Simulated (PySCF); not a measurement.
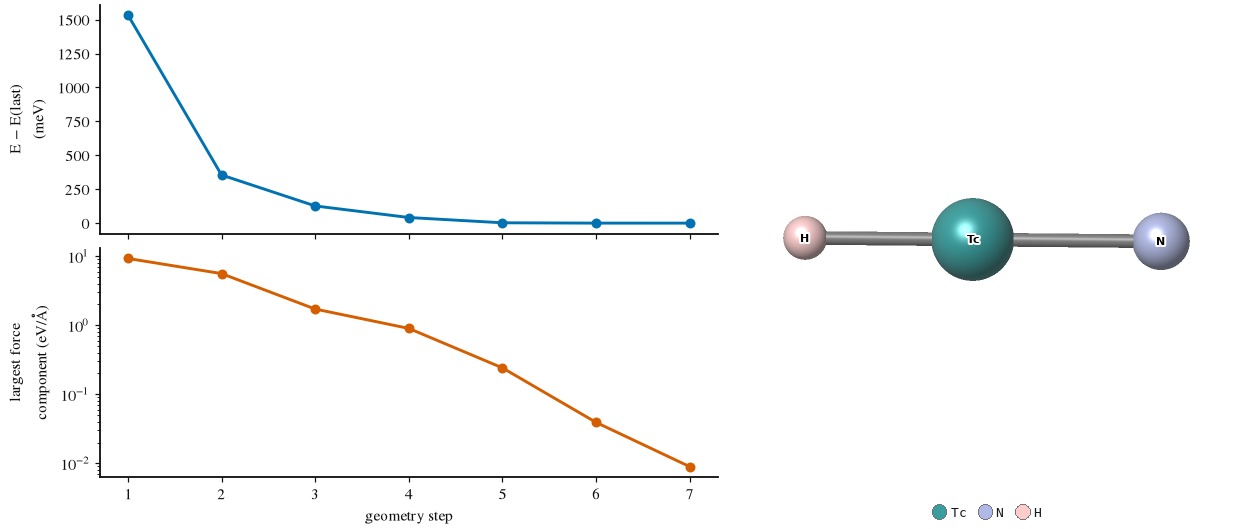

Beside the plot: the molecule at the start.

History of a geometry optimisation. The start has point group C∞v, which is kept. A held symmetry can leave a saddle point.

The run: TcNH molecule, multiplicity 2, by UKS-based PBE0, Tc def2-TZVP with ECP28, N def2-TZVP, H def2-TZVP; non-relativistic Hamiltonian with scalar-relativistic core potentials; density fitting in PySCF 2.14.0.

### How did it end, and what did it gain?

The optimisation met its thresholds at geometry 7, counting the start as the first. The energy fell by about 1500 meV from the first step to the last. The largest force component goes from about 9.3 eV/Å at the start to 9 × 10⁻³ eV/Å at the end.

### By which step was nine tenths of the energy gained?

By step 3 of 7.

Time and hardware: the PySCF run behind this (3 atoms in its input) took 6.7 s (wall time) on 4 threads (processor not recorded).
